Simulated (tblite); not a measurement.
**C$_{5}$H$_{15}$NSSi: geometry relaxation (part 1 of 2)**

The run: geometry relaxation of C$_{5}$H$_{15}$NSSi, SMILES CN[SiH2]SCC(C)C. Method and program: GFN2-xTB geometry optimisation, gas phase (tblite 0.8.0).

It belongs to a series of runs on one base structure; here: CH2 inserted into a S-C bond.

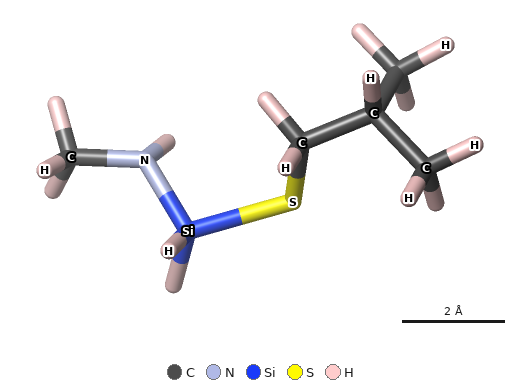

*The starting structure (stick view, seen at a tilt).*

Input
```
{"job": {"kind": "relax", "xc": "GFN2-xTB", "basis": "xTB"}, "charge": 0, "multiplicity": 1}
C      4.118300     0.445600     0.491200
N      2.664600     0.329600     0.626900
Si     1.874700    -1.107200     1.082400
S     -0.191900    -0.553800     1.186100
C     -0.640800    -0.245000    -0.535000
C     -2.115200     0.159300    -0.766700
C     -3.093600    -0.937800    -0.366300
C     -2.465700     1.485600    -0.077100
H      4.505900    -0.259400    -0.248800
H      4.622200     0.281500     1.448100
H      4.356000     1.455300     0.144800
H      2.331500     1.056900     1.257600
H      2.080600    -2.127400     0.047400
H      2.370500    -1.511100     2.405600
H     -0.431600    -1.138200    -1.124300
H      0.004000     0.554000    -0.917400
H     -2.227900     0.319200    -1.841700
H     -4.112900    -0.680000    -0.669600
H     -3.110500    -1.101200     0.725600
H     -2.833200    -1.886500    -0.842600
H     -3.478000     1.810500    -0.377300
H     -2.468300     1.397600     1.011200
H     -1.763300     2.279100    -0.353400
```

The first line tells a small driver script what to run in tblite; the rest is the geometry in Å.

Command:
```bash
OMP_NUM_THREADS=1 python <driver script> task.json out
```

What the program printed
```
step      E/eV     max force
  0    -715.46836    0.977
  1    -715.51716    0.458
  2    -715.53645    0.407
  3    -715.55409    0.364
  4    -715.57547    0.539
  5    -715.60162    0.551
  6    -715.62547    0.329
  7    -715.64006    0.277
  8    -715.64872    0.267
  9    -715.65797    0.271
 10    -715.66680    0.241
 11    -715.67271    0.154
 12    -715.67647    0.147
 13    -715.67997    0.134
 14    -715.68354    0.142
 15    -715.68620    0.102
 16    -715.68775    0.076
 17    -715.68896    0.074
 18    -715.69057    0.098
 19    -715.69257    0.107
 20    -715.69424    0.079
 21    -715.69521    0.079
 22    -715.69597    0.078
 23    -715.69702    0.104
 24    -715.69847    0.116
 25    -715.70008    0.081
 26    -715.70139    0.067
 27    -715.70233    0.068
 28    -715.70311    0.082
 29    -715.70383    0.072
 30    -715.70441    0.046
 31    -715.70481    0.044
 32    -715.70509    0.035
 33    -715.70531    0.039
 34    -715.70553    0.037
 35    -715.70575    0.040
 36    -715.70601    0.037
 37    -715.70629    0.037
 38    -715.70657    0.038
 39    -715.70683    0.038
 40    -715.70710    0.041
 41    -715.70739    0.049
 42    -715.70770    0.043
 43    -715.70802    0.046
 44    -715.70834    0.045
 45    -715.70866    0.045
 46    -715.70897    0.044
 47    -715.70926    0.034
 48    -715.70955    0.044
 49    -715.70984    0.039
 50    -715.71010    0.035
 51    -715.71033    0.032
 52    -715.71053    0.030
 53    -715.71070    0.026
 54    -715.71082    0.024
 55    -715.71091    0.020
 56    -715.71099    0.020
 57    -715.71106    0.024
 58    -715.71114    0.024
 59    -715.71120    0.017
 60    -715.71126    0.013
 61    -715.71130    0.011
 62    -715.71134    0.016
 63    -715.71137    0.015
 64    -715.71141    0.015
 65    -715.71147    0.016
 66    -715.71155    0.023
 67    -715.71165    0.026
 68    -715.71178    0.028
 69    -715.71192    0.026
 70    -715.71207    0.023
 71    -715.71218    0.019
 72    -715.71226    0.020
 73    -715.71232    0.018
 74    -715.71239    0.019
 75    -715.71247    0.024
 76    -715.71255    0.019
 77    -715.71262    0.021
 78    -715.71270    0.023
 79    -715.71282    0.026
 80    -715.71292    0.027
 81    -715.71301    0.018
 82    -715.71307    0.018
 83    -715.71314    0.021
 84    -715.71321    0.020
 85    -715.71327    0.014
 86    -715.71331    0.018
 87    -715.71334    0.019
 88    -715.71338    0.018
 89    -715.71342    0.016
 90    -715.71346    0.013
 91    -715.71349    0.012
 92    -715.71351    0.013
 93    -715.71355    0.015
 94    -715.71361    0.014
 95    -715.71366    0.013
 96    -715.71370    0.012
 97    -715.71373    0.013
 98    -715.71377    0.014
 99    -715.71384    0.017
100    -715.71393    0.022
101    -715.71400    0.020
102    -715.71404    0.016
103    -715.71407    0.013
104    -715.71410    0.012
105    -715.71413    0.010
106    -715.71415    0.012
107    -715.71416    0.011
108    -715.71418    0.009
```

Trajectory as extended XYZ (Å, eV, eV/Å), 21 of the 109 frames kept, from step=0 to step=108
```
23
Properties=species:S:1:pos:R:3:forces:R:3 step=0 energy=-715.46836
C     4.1183    0.4456    0.4912   -0.3410   0.1990  -0.0690
N     2.6646    0.3296    0.6269    0.6850   0.6970   0.0080
Si    1.8747   -1.1072    1.0824    0.1160  -0.7240  -0.0490
S    -0.1919   -0.5538    1.1861   -0.1990  -0.1680   0.6560
C    -0.6408   -0.2450   -0.5350   -0.2940   0.3530  -0.8520
C    -2.1152    0.1593   -0.7667    0.1350   0.2170   0.4580
C    -3.0936   -0.9378   -0.3663   -0.2260  -0.3150   0.4540
C    -2.4657    1.4856   -0.0771   -0.3350   0.1960  -0.0260
H     4.5059   -0.2594   -0.2488   -0.2780  -0.0070   0.2190
H     4.6222    0.2815    1.4481    0.0680  -0.0840  -0.0850
H     4.3560    1.4553    0.1448   -0.0050  -0.0840   0.0250
H     2.3315    1.0569    1.2576    0.1290   0.2590  -0.3700
H     2.0806   -2.1274    0.0474   -0.0530   0.1280   0.1270
H     2.3705   -1.5111    2.4056   -0.3980  -0.2300  -0.0790
H    -0.4316   -1.1382   -1.1243    0.0180  -0.1520   0.1070
H     0.0040    0.5540   -0.9174   -0.0360  -0.0300   0.1360
H    -2.2279    0.3192   -1.8417    0.1410  -0.0190  -0.1690
H    -4.1129   -0.6800   -0.6696    0.2150   0.0320   0.0130
H    -3.1105   -1.1012    0.7256    0.1790   0.1500  -0.4790
H    -2.8332   -1.8865   -0.8426    0.0060   0.1480   0.0570
H    -3.4780    1.8105   -0.3773    0.4530  -0.1760   0.0740
H    -2.4683    1.3976    1.0112    0.1320  -0.1550  -0.1710
H    -1.7633    2.2791   -0.3534   -0.1110  -0.2350   0.0150
23
Properties=species:S:1:pos:R:3:forces:R:3 step=5 energy=-715.60162
C     4.1126    0.4680    0.4976    0.0080  -0.1110  -0.0280
N     2.6801    0.3558    0.6449   -0.0280   0.1740   0.1110
Si    1.8909   -1.1103    1.0714   -0.2970   0.1130   0.0900
S    -0.2091   -0.5861    1.2217    0.0900   0.0100  -0.3870
C    -0.6608   -0.2309   -0.5594    0.2930  -0.1590   0.4390
C    -2.1219    0.1683   -0.7607    0.2800  -0.1170  -0.0710
C    -3.0885   -0.9369   -0.3581    0.0160  -0.0240   0.0160
C    -2.4686    1.4803   -0.0722    0.0240  -0.0280  -0.0580
H     4.4473   -0.2706   -0.2203    0.0490  -0.0870  -0.1830
H     4.6440    0.2718    1.4318    0.0660   0.0840   0.0990
H     4.3688    1.4648    0.1389    0.0330  -0.0490  -0.0120
H     2.3474    1.1420    1.1891   -0.1570   0.1120  -0.1190
H     2.0764   -2.1269    0.0411    0.0220   0.1040  -0.0250
H     2.2821   -1.5772    2.4019   -0.1730  -0.1470  -0.0360
H    -0.4388   -1.1541   -1.1029   -0.0380   0.1470   0.0300
H     0.0077    0.5666   -0.8994   -0.1060  -0.1420   0.0840
H    -2.2110    0.3152   -1.8418   -0.0690   0.0570  -0.1640
H    -4.0943   -0.6700   -0.6663   -0.0970   0.0090   0.0410
H    -3.0749   -1.0863    0.7165    0.0390   0.0210   0.0670
H    -2.8248   -1.8751   -0.8369    0.0420  -0.0570  -0.0380
H    -3.4595    1.7974   -0.3785   -0.1310   0.0310   0.0700
H    -2.4429    1.3659    1.0052    0.0110  -0.0400   0.0850
H    -1.7669    2.2555   -0.3571    0.1210   0.1000  -0.0100
23
Properties=species:S:1:pos:R:3:forces:R:3 step=11 energy=-715.67271
C     4.1110    0.4559    0.5008   -0.0150   0.0600   0.0190
N     2.6785    0.3893    0.6932   -0.0470  -0.0510  -0.0360
Si    1.8616   -1.0709    1.0793   -0.0300   0.0420   0.0550
S    -0.2266   -0.6071    1.2172   -0.1240   0.0450   0.0600
C    -0.6467   -0.2470   -0.5330   -0.0160   0.0060  -0.0600
C    -2.0988    0.1612   -0.7721   -0.0660   0.0050  -0.0390
C    -3.0711   -0.9388   -0.3568    0.0180   0.0330  -0.0210
C    -2.4508    1.4717   -0.0762    0.0230  -0.0280   0.0390
H     4.4119   -0.2914   -0.2346   -0.0490   0.0020   0.1340
H     4.6694    0.2865    1.4288   -0.0280  -0.0860  -0.0380
H     4.3880    1.4390    0.1257   -0.0060   0.0530  -0.0890
H     2.3082    1.2405    1.0993    0.0490  -0.0860  -0.0400
H     2.0799   -2.0646    0.0342    0.0190   0.0940  -0.1200
H     2.1504   -1.6682    2.3783   -0.0120  -0.0050   0.0700
H    -0.4314   -1.1531   -1.0959    0.0650  -0.0610  -0.0410
H     0.0138    0.5507   -0.8632    0.1060   0.0450  -0.0220
H    -2.1919    0.3152   -1.8576    0.0340  -0.0280   0.0330
H    -4.0851   -0.6667   -0.6413    0.0030  -0.0230   0.0080
H    -3.0363   -1.0718    0.7206    0.0330  -0.0480   0.0250
H    -2.8142   -1.8808   -0.8368   -0.0160   0.0060   0.0190
H    -3.4558    1.7845   -0.3496    0.0150   0.0130  -0.0220
H    -2.4178    1.3358    1.0005    0.0660   0.0100   0.0600
H    -1.7508    2.2570   -0.3537   -0.0200   0.0030   0.0040
23
Properties=species:S:1:pos:R:3:forces:R:3 step=16 energy=-715.68775
C     4.1029    0.4590    0.5024   -0.0270  -0.0500  -0.0130
N     2.6706    0.3884    0.6972   -0.0270   0.0110  -0.0170
Si    1.8370   -1.0587    1.0951    0.0260  -0.0230  -0.0330
S    -0.2568   -0.5979    1.2222    0.0600  -0.0110  -0.0070
C    -0.6387   -0.2509   -0.5397   -0.0080   0.0240   0.0000
C    -2.0924    0.1595   -0.7776    0.0100   0.0010   0.0110
C    -3.0639   -0.9396   -0.3550    0.0200  -0.0130   0.0030
C    -2.4405    1.4674   -0.0701    0.0180  -0.0040  -0.0100
H     4.3969   -0.3026   -0.2162   -0.0170  -0.0660  -0.0190
H     4.6661    0.2778    1.4242   -0.0400   0.0550   0.0210
H     4.3870    1.4336    0.1032   -0.0600  -0.0340   0.0320
H     2.2975    1.2494    1.0702    0.0010   0.0330   0.0430
H     2.0834   -2.0043    0.0073   -0.0430   0.0500  -0.0230
H     2.1095   -1.6898    2.3845   -0.0050   0.0400   0.0140
H    -0.4109   -1.1584   -1.1022   -0.0030   0.0230   0.0420
H     0.0357    0.5452   -0.8558   -0.0140  -0.0020  -0.0250
H    -2.1817    0.3110   -1.8623   -0.0290   0.0130   0.0140
H    -4.0828   -0.6727   -0.6284    0.0300   0.0130   0.0110
H    -3.0177   -1.0793    0.7224    0.0240  -0.0040  -0.0080
H    -2.8150   -1.8835   -0.8344    0.0130  -0.0030  -0.0190
H    -3.4474    1.7822   -0.3385    0.0250  -0.0220   0.0220
H    -2.3943    1.3315    1.0082    0.0310  -0.0120  -0.0280
H    -1.7492    2.2596   -0.3499    0.0160  -0.0180  -0.0110
23
Properties=species:S:1:pos:R:3:forces:R:3 step=22 energy=-715.69597
C     4.0843    0.4459    0.5001   -0.0090   0.0260   0.0090
N     2.6526    0.3933    0.6913    0.0000   0.0150   0.0150
Si    1.8310   -1.0558    1.0966   -0.0570  -0.0100  -0.0330
S    -0.2567   -0.5920    1.2238   -0.0200   0.0290  -0.0300
C    -0.6321   -0.2455   -0.5418    0.0330  -0.0220   0.0180
C    -2.0861    0.1579   -0.7787    0.0470  -0.0030   0.0050
C    -3.0510   -0.9442   -0.3535    0.0020  -0.0070   0.0100
C    -2.4268    1.4633   -0.0679    0.0000   0.0090   0.0030
H     4.3777   -0.3324   -0.2027   -0.0230   0.0080   0.0250
H     4.6415    0.2901    1.4296   -0.0150  -0.0070   0.0230
H     4.3628    1.4170    0.0937    0.0360  -0.0110  -0.0680
H     2.2967    1.2562    1.0767   -0.0220   0.0120   0.0420
H     2.0674   -1.9584   -0.0275   -0.0190  -0.0360   0.0300
H     2.0921   -1.6791    2.3929    0.0260   0.0080  -0.0450
H    -0.4000   -1.1579   -1.0923   -0.0080   0.0010  -0.0080
H     0.0437    0.5475   -0.8650   -0.0330  -0.0100   0.0170
H    -2.1877    0.3132   -1.8605    0.0120  -0.0010  -0.0300
H    -4.0701   -0.6711   -0.6167   -0.0090  -0.0030   0.0130
H    -2.9952   -1.0894    0.7225    0.0210  -0.0120  -0.0040
H    -2.8090   -1.8854   -0.8420    0.0170   0.0060  -0.0130
H    -3.4367    1.7742   -0.3243   -0.0060   0.0100   0.0280
H    -2.3645    1.3243    1.0082    0.0160   0.0010   0.0090
H    -1.7388    2.2551   -0.3558    0.0110  -0.0040  -0.0150
23
Properties=species:S:1:pos:R:3:forces:R:3 step=27 energy=-715.70233
C     4.0636    0.4449    0.5032    0.0000  -0.0080  -0.0140
N     2.6319    0.4083    0.6956   -0.0120   0.0180  -0.0230
Si    1.8110   -1.0472    1.0819    0.0290   0.0380   0.0220
S    -0.2677   -0.5756    1.2246   -0.0160  -0.0090   0.0080
C    -0.6248   -0.2474   -0.5435   -0.0470   0.0230  -0.0180
C    -2.0761    0.1566   -0.7816   -0.0540   0.0030  -0.0160
C    -3.0355   -0.9484   -0.3526   -0.0090   0.0010  -0.0140
C    -2.4108    1.4610   -0.0651    0.0070  -0.0140   0.0010
H     4.3472   -0.3559   -0.1767   -0.0140  -0.0450   0.0290
H     4.6109    0.3036    1.4416    0.0260   0.0510  -0.0370
H     4.3589    1.3933    0.0548    0.0000   0.0110   0.0370
H     2.2864    1.2651    1.1058   -0.0040  -0.0130   0.0100
H     2.0411   -1.9473   -0.0446   -0.0170  -0.0220   0.0190
H     2.0914   -1.6661    2.3741    0.0190  -0.0370  -0.0140
H    -0.3932   -1.1626   -1.0898    0.0130   0.0220   0.0010
H     0.0416    0.5511   -0.8678    0.0510  -0.0210  -0.0030
H    -2.1826    0.3129   -1.8640    0.0140  -0.0030   0.0090
H    -4.0578   -0.6715   -0.5985   -0.0100  -0.0240   0.0090
H    -2.9635   -1.1043    0.7209    0.0150  -0.0090  -0.0070
H    -2.7953   -1.8827   -0.8555   -0.0160  -0.0010  -0.0030
H    -3.4273    1.7707   -0.2973    0.0220   0.0090  -0.0070
H    -2.3293    1.3191    1.0098    0.0310   0.0160  -0.0040
H    -1.7250    2.2495   -0.3686   -0.0290   0.0150   0.0150
23
Properties=species:S:1:pos:R:3:forces:R:3 step=32 energy=-715.70509
C     4.0551    0.4449    0.5019    0.0040   0.0060   0.0060
N     2.6231    0.4187    0.6931    0.0040  -0.0150   0.0070
Si    1.8055   -1.0382    1.0800   -0.0140  -0.0310   0.0020
S    -0.2752   -0.5720    1.2255    0.0190  -0.0100  -0.0060
C    -0.6261   -0.2450   -0.5455    0.0210  -0.0070   0.0050
C    -2.0773    0.1573   -0.7855    0.0260   0.0080   0.0060
C    -3.0318   -0.9511   -0.3543    0.0030   0.0010  -0.0030
C    -2.4045    1.4603   -0.0638   -0.0060   0.0160  -0.0080
H     4.3301   -0.3749   -0.1585    0.0090   0.0040   0.0010
H     4.6062    0.3213    1.4396    0.0060   0.0140   0.0180
H     4.3584    1.3857    0.0437   -0.0140   0.0000  -0.0320
H     2.2814    1.2696    1.1186    0.0110   0.0100  -0.0030
H     2.0256   -1.9475   -0.0432   -0.0090   0.0190   0.0190
H     2.0949   -1.6730    2.3618    0.0150  -0.0190   0.0110
H    -0.3894   -1.1602   -1.0889   -0.0100  -0.0050  -0.0020
H     0.0497    0.5473   -0.8679   -0.0080  -0.0010   0.0050
H    -2.1795    0.3133   -1.8676   -0.0210   0.0120  -0.0030
H    -4.0579   -0.6782   -0.5883   -0.0060  -0.0100   0.0080
H    -2.9463   -1.1122    0.7177   -0.0020  -0.0030  -0.0130
H    -2.7936   -1.8827   -0.8629   -0.0130  -0.0010  -0.0100
H    -3.4216    1.7723   -0.2867   -0.0120   0.0020   0.0120
H    -2.3071    1.3193    1.0100   -0.0020   0.0010  -0.0130
H    -1.7245    2.2515   -0.3720   -0.0010   0.0100  -0.0090
23
Properties=species:S:1:pos:R:3:forces:R:3 step=38 energy=-715.70657
C     4.0525    0.4464    0.5029   -0.0010  -0.0030  -0.0070
N     2.6210    0.4170    0.6996    0.0160  -0.0020   0.0190
Si    1.8044   -1.0410    1.0877    0.0110   0.0070   0.0040
S    -0.2758   -0.5752    1.2253   -0.0140   0.0010   0.0080
C    -0.6249   -0.2452   -0.5471    0.0010  -0.0050   0.0100
C    -2.0762    0.1602   -0.7874   -0.0050  -0.0040  -0.0020
C    -3.0290   -0.9513   -0.3577   -0.0130  -0.0070   0.0080
C    -2.4020    1.4640   -0.0663   -0.0080   0.0010   0.0170
H     4.3279   -0.3835   -0.1447    0.0170  -0.0030   0.0170
H     4.6057    0.3428    1.4428    0.0050   0.0240  -0.0250
H     4.3482    1.3794    0.0222   -0.0120  -0.0150   0.0040
H     2.2844    1.2714    1.1228   -0.0150  -0.0140  -0.0010
H     2.0138   -1.9436   -0.0399    0.0130  -0.0130  -0.0180
H     2.1055   -1.6876    2.3619   -0.0080   0.0040   0.0020
H    -0.3909   -1.1614   -1.0899   -0.0050   0.0000  -0.0060
H     0.0542    0.5453   -0.8663   -0.0110   0.0030  -0.0050
H    -2.1847    0.3191   -1.8681    0.0150  -0.0030  -0.0200
H    -4.0588   -0.6836   -0.5793   -0.0070   0.0360  -0.0090
H    -2.9364   -1.1198    0.7118    0.0100  -0.0080   0.0160
H    -2.7981   -1.8807   -0.8737    0.0190   0.0060  -0.0130
H    -3.4226    1.7733   -0.2760   -0.0130  -0.0060  -0.0130
H    -2.2952    1.3225    1.0056    0.0080   0.0060   0.0300
H    -1.7278    2.2584   -0.3795   -0.0030  -0.0060  -0.0150
23
Properties=species:S:1:pos:R:3:forces:R:3 step=43 energy=-715.70802
C     4.0507    0.4476    0.5028    0.0060   0.0070   0.0090
N     2.6224    0.4115    0.7145   -0.0120  -0.0100  -0.0210
Si    1.8046   -1.0468    1.0940   -0.0070  -0.0080  -0.0140
S    -0.2781   -0.5790    1.2267    0.0130  -0.0030   0.0010
C    -0.6266   -0.2466   -0.5463   -0.0020   0.0060  -0.0020
C    -2.0772    0.1623   -0.7880    0.0040   0.0010   0.0140
C    -3.0289   -0.9512   -0.3598    0.0160   0.0190  -0.0140
C    -2.4021    1.4661   -0.0644    0.0050  -0.0080  -0.0150
H     4.3339   -0.3953   -0.1241   -0.0130  -0.0080   0.0140
H     4.6112    0.3764    1.4401    0.0290   0.0150   0.0070
H     4.3326    1.3703   -0.0037   -0.0010   0.0120  -0.0140
H     2.2811    1.2690    1.1273   -0.0040  -0.0180   0.0030
H     2.0078   -1.9438   -0.0408    0.0170  -0.0050   0.0000
H     2.1130   -1.7009    2.3635   -0.0280   0.0110  -0.0090
H    -0.3953   -1.1618   -1.0922    0.0010   0.0000   0.0070
H     0.0525    0.5433   -0.8655    0.0060   0.0070   0.0010
H    -2.1833    0.3231   -1.8706    0.0090  -0.0100   0.0440
H    -4.0592   -0.6747   -0.5723    0.0180  -0.0120   0.0120
H    -2.9237   -1.1309    0.7079   -0.0190   0.0020  -0.0260
H    -2.7973   -1.8732   -0.8897   -0.0290   0.0090   0.0070
H    -3.4264    1.7700   -0.2678    0.0050  -0.0130   0.0130
H    -2.2812    1.3303    1.0081   -0.0080   0.0080  -0.0290
H    -1.7352    2.2610   -0.3929   -0.0060  -0.0010   0.0130
23
Properties=species:S:1:pos:R:3:forces:R:3 step=49 energy=-715.70984
C     4.0499    0.4526    0.5046   -0.0040   0.0010  -0.0090
N     2.6241    0.4032    0.7259   -0.0070  -0.0010   0.0000
Si    1.8041   -1.0556    1.0940   -0.0080  -0.0270  -0.0200
S    -0.2779   -0.5841    1.2283    0.0280   0.0000   0.0040
C    -0.6248   -0.2464   -0.5431    0.0140   0.0000   0.0010
C    -2.0735    0.1644   -0.7843    0.0080   0.0050  -0.0100
C    -3.0262   -0.9484   -0.3640   -0.0160  -0.0100   0.0090
C    -2.4000    1.4682   -0.0650   -0.0050   0.0100   0.0130
H     4.3349   -0.4131   -0.0883    0.0240  -0.0040  -0.0070
H     4.6257    0.4291    1.4362   -0.0280   0.0130   0.0050
H     4.3115    1.3581   -0.0434    0.0110  -0.0030  -0.0120
H     2.2727    1.2583    1.1333    0.0010   0.0170   0.0120
H     2.0098   -1.9467   -0.0461    0.0100   0.0020   0.0140
H     2.1024   -1.7147    2.3621   -0.0140  -0.0020   0.0040
H    -0.3983   -1.1617   -1.0906    0.0180   0.0020   0.0040
H     0.0547    0.5433   -0.8626    0.0110  -0.0040   0.0080
H    -2.1758    0.3252   -1.8649   -0.0050   0.0070  -0.0380
H    -4.0565   -0.6641   -0.5600   -0.0200   0.0080  -0.0070
H    -2.9135   -1.1452    0.6988   -0.0040  -0.0070   0.0150
H    -2.8081   -1.8631   -0.9108   -0.0090  -0.0130   0.0020
H    -3.4306    1.7588   -0.2526   -0.0020   0.0060  -0.0120
H    -2.2642    1.3416    1.0056    0.0060  -0.0080   0.0220
H    -1.7452    2.2672   -0.4063   -0.0070   0.0090   0.0030
```

Time and hardware: the GFN2-xTB geometry optimisation behind this (23 atoms in its input) took 1.6 s on one thread of Arm Neoverse N1, with a peak memory of 0.18 GiB. The host was shared with other jobs, which can slow a run.
